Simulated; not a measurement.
# FH₃NSn radical: an energy map over two coordinates, part 2 of 2

Aim: map the energy of FH₃NSn, SMILES [NH2][SnH][F], spin multiplicity 2 over two coordinates, and find its wells, ridges and stiffness.

UHF/def2-SVP. The steps go on from the part before.

**7. Energy over the grid**

225 points were computed. Energies in kcal/mol, from the relaxed molecule at the same level:

```
change of the bonds N1–Sn2, N1–H4, N1–H5, all alike (Å) ↓, umbrella angle at N1 (between each of its bonds and their common axis; 90 is planar) (°) →  64.1  67.8  71.5  75.2  78.9  82.6  86.3  90.0  93.7  97.4  101.1  104.8  108.5  112.2  115.9
                                                                                                                                                0.229  45.9  46.5  47.8  49.6  51.5  52.9  53.7  53.6  52.4  50.5   48.1   45.7   43.8   42.6   42.4
                                                                                                                                                0.202  37.9  38.2  39.3  40.9  42.5  43.7  44.4  44.3  43.3  41.6   39.5   37.5   35.8   34.8   34.8
                                                                                                                                                0.175  30.6  30.5  31.3  32.6  34.0  35.1  35.6  35.5  34.6  33.2   31.4   29.6   28.2   27.5   27.7
                                                                                                                                                0.148  23.8  23.5  24.0  25.0  26.1  27.0  27.5  27.3  26.6  25.3   23.8   22.3   21.1   20.7   21.2
                                                                                                                                                0.121  17.9  17.2  17.4  18.1  19.0  19.7  20.1  20.0  19.3  18.2   16.9   15.6   14.8   14.6   15.5
                                                                                                                                                0.094  12.9  11.9  11.8  12.2  12.9  13.4  13.7  13.5  12.9  12.0   10.9    9.9    9.3    9.5   10.7
                                                                                                                                                0.067   9.1   7.8   7.3   7.5   7.9   8.2   8.4   8.2   7.7   6.9    6.0    5.3    5.0    5.5    7.0
                                                                                                                                                0.040   6.7   4.9   4.2   4.0   4.2   4.4   4.4   4.2   3.7   3.1    2.4    2.0    2.0    2.7    4.6
                                                                                                                                                0.013   5.8   3.7   2.6   2.2   2.1   2.1   2.1   1.8   1.4   0.9    0.4    0.2    0.5    1.6    3.8
                                                                                                                                               −0.013   6.7   4.3   2.9   2.2   1.9   1.7   1.6   1.3   1.0   0.6    0.3    0.3    0.9    2.3    4.8
                                                                                                                                               −0.040   9.9   7.0   5.3   4.3   3.8   3.4   3.2   2.9   2.6   2.4    2.3    2.5    3.4    5.1    8.0
                                                                                                                                               −0.067  15.6  12.4  10.3   9.0   8.2   7.8   7.4   7.1   6.9   6.7    6.8    7.3    8.4   10.5   13.8
                                                                                                                                               −0.094  24.3  20.7  18.3  16.7  15.7  15.1  14.6  14.3  14.1  14.1   14.3   15.1   16.5   18.9   22.6
                                                                                                                                               −0.121  36.4  32.5  29.8  27.9  26.7  25.9  25.4  25.0  24.9  25.0   25.4   26.3   28.0   30.8   34.8
                                                                                                                                               −0.148  52.7  48.4  45.3  43.2  41.8  40.8  40.2  39.8  39.7  39.9   40.5   41.7   43.7   46.7   51.1
```

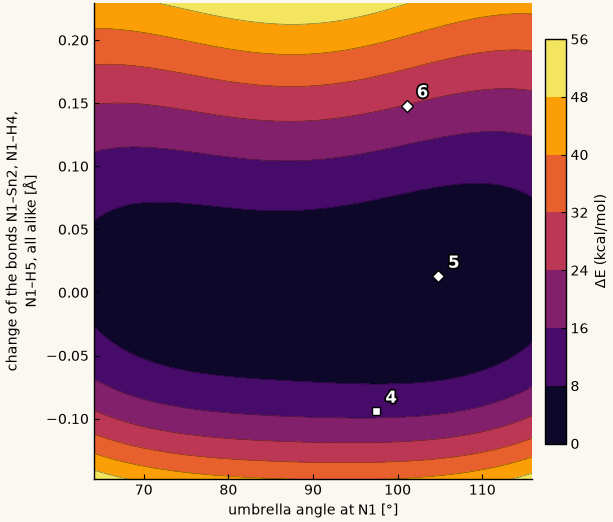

The map; numbers mark the steps of this session that print a point's run. In the figure: filled contours. Between grid points the surface is interpolated.

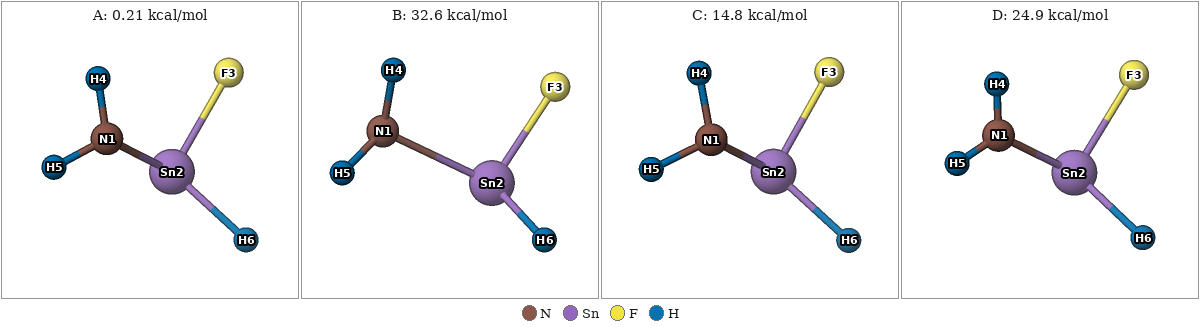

Structures on the grid, at one scale: A at (104.8°, 0.013 Å); B at (75.2°, 0.175 Å); C at (108.5°, 0.121 Å); D at (93.7°, −0.121 Å).

The ⟨S²⟩ (ħ²) at each point:

```tsv
change of the bonds N1–Sn2, N1–H4, N1–H5, all alike (Å) ↓, umbrella angle at N1 (between each of its bonds and their common axis; 90 is planar) (°) →	64.1	67.8	71.5	75.2	78.9	82.6	86.3	90.0	93.7	97.4	101.1	104.8	108.5	112.2	115.9
0.229	0.764	0.762	0.761	0.762	0.764	0.766	0.770	0.777	0.790	0.809	0.825	0.831	0.832	0.829	0.825
0.202	0.762	0.761	0.761	0.762	0.763	0.766	0.769	0.774	0.783	0.794	0.805	0.811	0.812	0.811	0.808
0.175	0.760	0.760	0.761	0.762	0.763	0.765	0.768	0.772	0.778	0.786	0.792	0.796	0.798	0.797	0.796
0.148	0.760	0.760	0.760	0.761	0.763	0.765	0.767	0.770	0.775	0.780	0.784	0.787	0.788	0.787	0.786
0.121	0.759	0.759	0.760	0.761	0.762	0.764	0.766	0.769	0.772	0.775	0.778	0.780	0.781	0.780	0.779
0.094	0.759	0.759	0.760	0.761	0.762	0.764	0.765	0.768	0.770	0.772	0.774	0.775	0.776	0.775	0.774
0.067	0.758	0.759	0.760	0.761	0.762	0.763	0.765	0.766	0.768	0.770	0.771	0.772	0.772	0.771	0.771
0.040	0.758	0.759	0.760	0.761	0.762	0.763	0.764	0.766	0.767	0.768	0.769	0.769	0.769	0.769	0.768
0.013	0.758	0.759	0.759	0.760	0.761	0.762	0.764	0.765	0.766	0.766	0.767	0.767	0.767	0.767	0.766
−0.013	0.758	0.758	0.759	0.760	0.761	0.762	0.763	0.764	0.765	0.765	0.766	0.766	0.765	0.765	0.764
−0.040	0.758	0.758	0.759	0.760	0.761	0.762	0.763	0.763	0.764	0.764	0.764	0.764	0.764	0.764	0.763
−0.067	0.758	0.758	0.759	0.760	0.761	0.761	0.762	0.763	0.763	0.763	0.763	0.763	0.763	0.762	0.762
−0.094	0.757	0.758	0.759	0.759	0.760	0.761	0.762	0.762	0.763	0.763	0.763	0.762	0.762	0.762	0.761
−0.121	0.757	0.758	0.759	0.759	0.760	0.761	0.761	0.762	0.762	0.762	0.762	0.762	0.761	0.761	0.760
−0.148	0.757	0.758	0.758	0.759	0.760	0.760	0.761	0.761	0.761	0.762	0.761	0.761	0.761	0.760	0.760
```

The largest force on an atom (eV/Å) at each point:

```
change of the bonds N1–Sn2, N1–H4, N1–H5, all alike (Å) ↓, umbrella angle at N1 (between each of its bonds and their common axis; 90 is planar) (°) →  64.1  67.8  71.5  75.2  78.9  82.6  86.3  90.0  93.7  97.4  101.1  104.8  108.5  112.2  115.9
                                                                                                                                                0.229   6.6   5.7   5.7   5.8   5.9   6.0   6.0   6.0   6.0   5.9    5.8    5.7    5.6    6.0    6.8
                                                                                                                                                0.202   6.3   5.5   5.4   5.5   5.6   5.7   5.7   5.8   5.7   5.7    5.6    5.5    5.4    5.7    6.5
                                                                                                                                                0.175   6.0   5.2   5.0   5.1   5.3   5.3   5.4   5.4   5.4   5.3    5.2    5.1    5.0    5.4    6.2
                                                                                                                                                0.148   5.6   4.8   4.6   4.7   4.8   4.9   4.9   5.0   4.9   4.9    4.8    4.7    4.6    5.0    5.8
                                                                                                                                                0.121   5.1   4.4   4.0   4.2   4.3   4.3   4.4   4.4   4.4   4.3    4.3    4.2    4.0    4.5    5.3
                                                                                                                                                0.094   4.5   3.8   3.4   3.5   3.6   3.7   3.7   3.7   3.7   3.7    3.6    3.5    3.4    3.9    4.6
                                                                                                                                                0.067   3.7   3.1   2.6   2.7   2.8   2.9   2.9   2.9   2.9   2.9    2.8    2.7    2.7    3.2    3.8
                                                                                                                                                0.040   2.7   2.2   1.8   1.7   1.9   1.9   2.0   2.0   2.0   1.9    1.8    1.7    1.9    2.3    2.8
                                                                                                                                                0.013   1.5   1.1   0.8   0.6   0.7   0.8   0.8   0.8   0.8   0.8    0.7    0.6    0.9    1.3    1.7
                                                                                                                                               −0.013   1.4   1.1   0.9   0.7   0.7   0.8   0.9   0.9   0.9   0.8    0.7    0.7    0.9    1.1    1.4
                                                                                                                                               −0.040   2.9   2.6   2.4   2.3   2.2   2.1   2.1   2.1   2.1   2.1    2.2    2.3    2.4    2.6    2.9
                                                                                                                                               −0.067   4.7   4.5   4.3   4.2   4.1   4.0   4.0   3.9   4.0   4.0    4.1    4.2    4.3    4.5    4.7
                                                                                                                                               −0.094   6.9   6.7   6.5   6.4   6.3   6.2   6.2   6.2   6.2   6.2    6.3    6.4    6.5    6.7    6.9
                                                                                                                                               −0.121   9.5   9.3   9.1   9.0   8.9   8.8   8.8   8.8   8.8   8.8    8.9    9.0    9.1    9.3    9.5
                                                                                                                                               −0.148  12.5  12.3  12.2  12.0  12.0  11.9  11.9  11.8  11.9  11.9   12.0   12.1   12.2   12.3   12.5
```

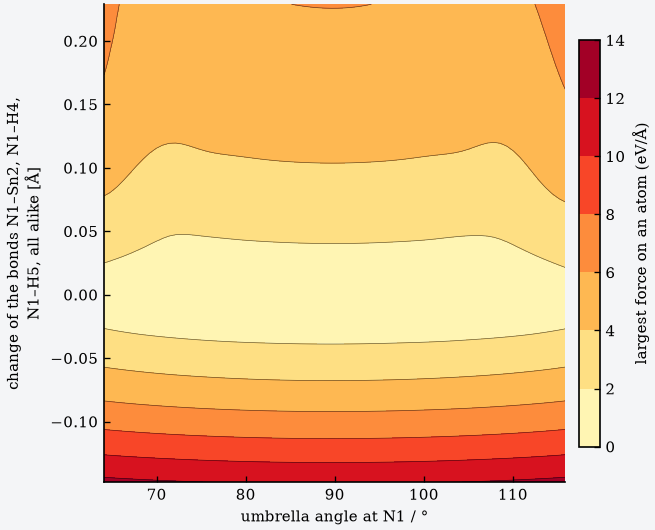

The largest force on an atom over the grid. The picture shows filled contours. Between grid points the surface is interpolated.

**8. What came out**

This closing draws on all 2 parts.

```
                       quantity                                                                                value
                   lowest point                                                     (104.8°, 0.013 Å), 0.21 kcal/mol
         highest computed point                                     (86.3°, 0.229 Å), 53.5 kcal/mol above the lowest
                      ⟨S²⟩ (ħ²)  0.757 at (64.1°, −0.148 Å) to 0.832 at (108.5°, 0.229 Å); 0.767 at the lowest point
largest force on an atom (eV/Å)      0.6 at (104.8°, 0.013 Å) to 12.5 at (115.9°, −0.148 Å); 0.6 at the lowest point
        time for the whole task                                                     6.8 min on 1 thread, shared host
```

In words: The lowest computed point is at (104.8°, 0.013 Å), 0.21 kcal/mol from the relaxed molecule at the same level. The grid is coarse, so the lowest point of the scanned range may lie between grid points; coordinates that were held can hide deeper minima. No other kind of well shows on this grid. The highest computed point, (86.3°, 0.229 Å), lies 53.5 kcal/mol above the lowest. Round the minimum the valley is somewhat tilted: raising the first coordinate shifts the best value of the second coordinate upwards (coupling k₁₂/√(k₁₁k₂₂) about −0.3).

Hardware used for the timed run behind this: one thread of Arm Neoverse V2. The machine was shared with other jobs. The program was a development build.
